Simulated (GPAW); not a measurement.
**Run report: CuCl$_{2}$, solvation calculation (part 1 of 2)**

The run: solvation calculation of CuCl$_{2}$, multiplicity 2, SMILES [Cl][Cu][Cl]. Method and program: SVWN5/sz(dzp), UKS, scalar-relativistic datasets, Held-Walter continuum solvent water (GPAW 26.7.0).

The geometry comes from this level: GFN2-xTB. Figures and captions count atoms from 1; the log counts them from 0 in places.

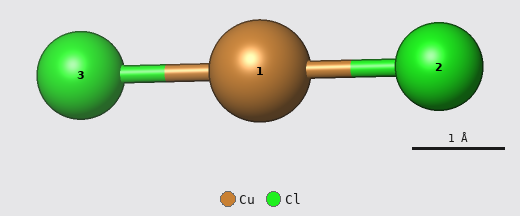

Figure 1. The input geometry (ball-and-stick view, seen at a tilt; atoms are numbered from 1 in the order of the input). Sticks mark near contacts.

Summary

- outcome: converged
- energy relative to the program's reference atoms: −5.4456 eV
- basis functions: 14
- dipole moment: 0.00 D
- hardware: 1 thread of AMD EPYC (Zen 3), 189 GiB of memory available, shared host
- wall time: 15 min
- peak memory: 2.1 GiB

Further notes kept with the run: fractional occupations; datasets made with stock radii, not tested.

Input file (calc.py)
```python
import numpy as np
from ase.io import read
from ase.units import Debye, Pascal, kcal, m, mol
from gpaw import GPAW, setup_paths
from gpaw.atom.configurations import parameters
from gpaw.atom.generator import Generator
from gpaw.solvation import EffectivePotentialCavity, GradientSurface, LinearDielectric, Power12Potential, SolvationGPAW, SurfaceInteraction

atoms = read('gs.xyz')
atoms.set_cell([15.0, 15.0, 15.0])
atoms.center()
atoms.set_initial_magnetic_moments([1.0, 0.0, 0.0])

for symbol in ['Cl', 'Cu']:
    Generator(symbol, xcname='LDA_X+LDA_C_VWN', scalarrel=True, nofiles=True, txt=None).run(**parameters[symbol])
setup_paths.insert(0, '.')

calc = GPAW(mode='lcao',
            h=0.18,
            legacy_gpaw=True,
            xc='LDA_X+LDA_C_VWN',
            symmetry='off',
            basis='sz(dzp)',
            maxiter=100,
            occupations={'name': 'fermi-dirac', 'width': 0.01, 'fixmagmom': True},
            txt='-')
atoms.calc = calc
e_gas = atoms.get_potential_energy()
mu_gas = np.linalg.norm(atoms.get_dipole_moment()) / Debye

solvent = dict(cavity=EffectivePotentialCavity(effective_potential=Power12Potential(atomic_radii={'H': 1.09}, u0=0.18),
                                               temperature=298.15, surface_calculator=GradientSurface()),
               dielectric=LinearDielectric(epsinf=78.36),
               interactions=[SurfaceInteraction(surface_tension=18.4e-3 * Pascal * m)])
calc = SolvationGPAW(mode='lcao',
                     basis='sz(dzp)',
                     h=0.18,
                     xc='LDA_X+LDA_C_VWN',
                     occupations={'name': 'fermi-dirac', 'width': 0.01, 'fixmagmom': True},
                     maxiter=100,
                     symmetry='off',
                     txt='-',
                     **solvent)
atoms.calc = calc
e_sol = atoms.get_potential_energy()
mu_sol = np.linalg.norm(atoms.get_dipole_moment()) / Debye
dg = (e_sol - e_gas) / (kcal / mol)
print(f'Solvation free energy: {dg:.2f} kcal/mol')
print(f'Dipole {mu_gas:.3f} D in gas, {mu_sol:.3f} D in solution')
```

File gs.xyz
```
3

Cu    -0.000180    -0.000100    -0.000330
Cl    -0.015280    -0.019280     2.034520
Cl     0.015460     0.019390    -2.034190
```

Run as:
```bash
python calc.py > calc.log
```

What the program printed
```
___ ___ ___ _ _ _
 |   |   |_  | | | |
 | | | | | . | | | |
 |__ |  _|___|_____|  26.7.0
 |___|_|

units:  Angstrom and eV
cores:  1
OpenMP: False

Versions:
  Python: 3.12.14
  ASE:    3.29.0
  Numpy:  2.5.5
  Scipy:  1.18.1
  Libxc:  7.0.0

Input parameters:
  basis: sz(dzp)
  h: 0.18
  maxiter: 100
  mode: lcao
  occupations: {fixmagmom: True,
                name: fermi-dirac,
                width: 0.01}
  symmetry: off
  xc: LDA_X+LDA_C_VWN

System changes: positions, numbers, cell, pbc, initial_charges, initial_magmoms

Initialize ...

species:
  Cu:
    name:    Copper
    Z:       29.0
    valence: 11
    core:    18
    charge:  0.0  # [|e|]
    file:    Cu.LDA_X+LDA_C_VWN
    compensation charges:
      type: gauss
      rc: 0.33  # [Å]
      lmax: 2
    cutoffs:
      filter: 2.06  # [Å]
      core: 2.43  # [Å]
    projectors
    | kind |    occ | energy [eV] | rcut [Å] |
    |------|--------|-------------|----------|
    |   4s |  1.000 |      -4.856 |    1.164 |
    |   4p |  0.000 |      -0.781 |    1.164 |
    |   3d | 10.000 |      -5.327 |    1.058 |
    |    s |        |      22.356 |    1.164 |
    |    p |        |      26.430 |    1.164 |
    |    d |        |      21.884 |    1.058 |

    LCAO basis set for Cu:
      Name: sz(dzp)
      File: Cu.dzp.basis.gz
      Number of radial functions: 2
      Number of spherical harmonics: 6
        l=0, rc=8.9688 Bohr: 4s-sz confined orbital
        l=2, rc=5.1719 Bohr: 3d-sz confined orbital
      Number of RI-basis functions 0

  Cl:
    name:    Chlorine
    Z:       17.0
    valence: 7
    core:    10
    charge:  0.0  # [|e|]
    file:    Cl.LDA_X+LDA_C_VWN
    compensation charges:
      type: gauss
      rc: 0.25  # [Å]
      lmax: 2
    cutoffs:
      filter: 1.40  # [Å]
      core: 1.49  # [Å]
    projectors
    | kind |    occ | energy [eV] | rcut [Å] |
    |------|--------|-------------|----------|
    |   3s |  2.000 |     -20.691 |    0.794 |
    |   3p |  5.000 |      -8.703 |    0.794 |
    |    s |        |       6.520 |    0.794 |
    |    p |        |      18.509 |    0.794 |
    |    d |        |       0.000 |    0.794 |

    LCAO basis set for Cl:
      Name: sz(dzp)
      File: Cl.dzp.basis.gz
      Number of radial functions: 2
      Number of spherical harmonics: 4
        l=0, rc=5.1719 Bohr: 3s-sz confined orbital
        l=1, rc=6.2656 Bohr: 3p-sz confined orbital
      Number of RI-basis functions 0

Reference energy: -69990.002346  # eV

Spin-polarized calculation.
Initial magnetic moment: 1.000000

Convergence criteria:
 Maximum [total energy] change in last 3 cyles: 0.0005 eV / valence electron
 Maximum integral of absolute [dens]ity change: 0.0001 electrons / valence electron
 Maximum integral of absolute [eigenst]ate change: 4e-08 eV^2 / valence electron
 Maximum number of scf [iter]ations: 100
 (Square brackets indicate name in SCF output, whereas a 'c' in
 the SCF output indicates the quantity has converged.)

Symmetries present (total): 1

  ( 1  0  0)
  ( 0  1  0)
  ( 0  0  1)

1 k-point (Gamma)
1 k-point in the irreducible part of the Brillouin zone
       k-points in crystal coordinates                weights
   0:     0.00000000    0.00000000    0.00000000          1/1

Wave functions: LCAO
  Diagonalizer: Serial LAPACK
  Atomic Correction: dense with blas
  Data-type: float

Occupation numbers: Fixed magnetic moment: 1.000
Fermi-Dirac:
  width: 0.0100  # eV

Eigensolver
   LCAO using direct dense diagonalizer

Densities:
  Coarse grid: 84*84*84 grid
  Fine grid: 168*168*168 grid
  Total Charge: 0.000000

Density mixing:
  Method: fullspin
  Backend: msr1
  Linear mixing parameter: 0.05
  old densities: 10
  Width of damping distribution: 1.1
  Damping of long wavelength oscillations: 1  # (no daming)

Hamiltonian:
  XC and Coulomb potentials evaluated on a 168*168*168 grid
  Using the LDA_X+LDA_C_VWN Exchange-Correlation functional
  Interpolation: tri-quintic (5. degree polynomial)
  Poisson solver: FastPoissonSolver using
    Stencil: 6*3+1=19 point O(h^6) finite-difference Laplacian
    FFT axes: []
    FST axes: [np.int64(0), np.int64(1), np.int64(2)]

Memory estimate:
  Process memory now: 609.74 MiB
  Calculator: 369.52 MiB
    Density: 250.92 MiB
      Arrays: 155.22 MiB
      Localized functions: 8.45 MiB
      Mixer: 87.25 MiB
    Hamiltonian: 115.96 MiB
      Arrays: 115.33 MiB
      XC: 0.00 MiB
      Poisson: 0.00 MiB
      vbar: 0.64 MiB
    Wavefunctions: 2.64 MiB
      C [qnM]: 0.00 MiB
      S, T [2 x qmm]: 0.00 MiB
      P [aqMi]: 0.00 MiB
      BasisFunctions: 2.63 MiB
      Eigensolver: 0.00 MiB

Total number of cores used: 1

Number of atoms: 3
Number of atomic orbitals: 14
Number of bands in calculation: 14
Number of valence electrons: 25
Bands to converge: occupied

... initialized

Initializing position-dependent things.

Density initialized from atomic densities
          .------------------------------------.
         /|                                    |
        / |                                    |
       /  |                                    |
      /   |                                    |
     /    |                                    |
    /     |                                    |
   /      |                                    |
  /       |                                    |
 *        |                                    |
 |        |                                    |
 |        |             Cl                     |
 |        |                                    |
 |        |                                    |
 |        |             Cu                     |
 |        |                                    |
 |        |             Cl                     |
 |        |                                    |
 |        .------------------------------------.
 |       /                                    /
 |      /                                    /
 |     /                                    /
 |    /                                    /
 |   /                                    /
 |  /                                    /
 | /                                    /
 |/                                    /
 *------------------------------------*

Atomic positions and initial magnetic moments

Positions:
   0 Cu     7.499730    7.499845    7.499505    ( 0.0000,  0.0000,  1.0000)
   1 Cl     7.484630    7.480665    9.534355    ( 0.0000,  0.0000,  0.0000)
   2 Cl     7.515370    7.519335    5.465645    ( 0.0000,  0.0000,  0.0000)

Unit cell:
           periodic     x           y           z      points  spacing
  1. axis:    no    15.000000    0.000000    0.000000    84     0.1786
  2. axis:    no     0.000000   15.000000    0.000000    84     0.1786
  3. axis:    no     0.000000    0.000000   15.000000    84     0.1786

  Lengths:  15.000000  15.000000  15.000000
  Angles:   90.000000  90.000000  90.000000

Effective grid spacing dv^(1/3) = 0.1786

iter:   1 00:00:22    -6.910419        c          +1.0105
iter:   2 00:00:28    -5.991466        c -1.12    +1.0100
iter:   3 00:00:35    -4.923468        c -1.17    +1.0058
iter:   4 00:00:42    -5.006534        c -1.36    +1.0011
iter:   5 00:00:50    -4.921974        c -1.87    +0.9999
iter:   6 00:00:57    -4.920896        c -2.42    +0.9999
iter:   7 00:01:05    -4.920698c       c -2.66    +1.0000
iter:   8 00:01:13    -4.920278c       c -2.92    +1.0000
iter:   9 00:01:22    -4.920247c       c -3.56    +1.0000
iter:  10 00:01:32    -4.920248c       c -4.07c   +1.0000

Converged after 10 iterations.

Dipole moment: (-0.000143, -0.000083, -0.000186) |e|*Ang

Total magnetic moment: (0.000000, 0.000000, 0.999993)
Local magnetic moments:
   0 Cu ( 0.000000,  0.000000,  0.219491)
   1 Cl ( 0.000000,  0.000000,  0.163521)
   2 Cl ( 0.000000,  0.000000,  0.163462)

Energy contributions relative to reference atoms: (reference = -69990.002346)

Kinetic:        +34.904645
Potential:      -29.516141
External:        +0.000000
XC:             -10.393403
Entropy (-ST):   -0.013863
Local:           +0.091583
SIC:             +0.000000
--------------------------
Free energy:     -4.927179
Extrapolated:    -4.920248

Spin contamination: 0.004479 electrons
                   Up                     Down
 Band  Eigenvalues  Occupancy  Eigenvalues  Occupancy
    0    -20.19662    1.00000    -19.88879    1.00000
    1    -19.73433    1.00000    -19.39777    1.00000
    2    -10.62258    1.00000    -10.43954    1.00000
    3     -9.79337    1.00000     -9.48825    1.00000
    4     -9.79336    1.00000     -9.48825    1.00000
    5     -8.58895    1.00000     -8.43587    1.00000
    6     -8.58888    1.00000     -8.43585    1.00000
    7     -8.21459    1.00000     -8.02518    1.00000
    8     -7.89808    1.00000     -7.76733    1.00000
    9     -7.55325    1.00000     -7.17998    1.00000
   10     -7.55322    1.00000     -7.17996    1.00000
   11     -6.77040    1.00000     -6.39249    0.50021
   12     -6.77037    1.00000     -6.39247    0.49979
   13     -0.93184    0.00000     -0.81234    0.00000

Fermi levels: -2.27021, -6.39248

  ___ ___ ___ _ _ _
 |   |   |_  | | | |
 | | | | | . | | | |
 |__ |  _|___|_____|  26.7.0
 |___|_|

units:  Angstrom and eV
cores:  1
OpenMP: False

Versions:
  Python: 3.12.14
  ASE:    3.29.0
  Numpy:  2.5.5
  Scipy:  1.18.1
  Libxc:  7.0.0

Input parameters:
  basis: sz(dzp)
  h: 0.18
  maxiter: 100
  mode: lcao
  occupations: {fixmagmom: True,
                name: fermi-dirac,
                width: 0.01}
  symmetry: off
  xc: LDA_X+LDA_C_VWN

Implicit solvation parameters:
Cavity:  EffectivePotentialCavity
  Surface Calculator: GradientSurface with 3 nn
  Volume Calculator: None
  EffectivePotentialCavity
    Potential: Power12Potential
      u0: 0.18eV
      pbc_cutoff: 1e-06
      tiny: 1e-10
    temperature: 298.15K
Dielectric:
  Type: LinearDielectric
  Solvent dielectric constant: 78.36
Interaction: SurfaceInteraction
  subscript: surf
  Surface_tension: 0.0011484376791625194 eV/(Angstrom^2)

Timing:                              incl.     excl.
```
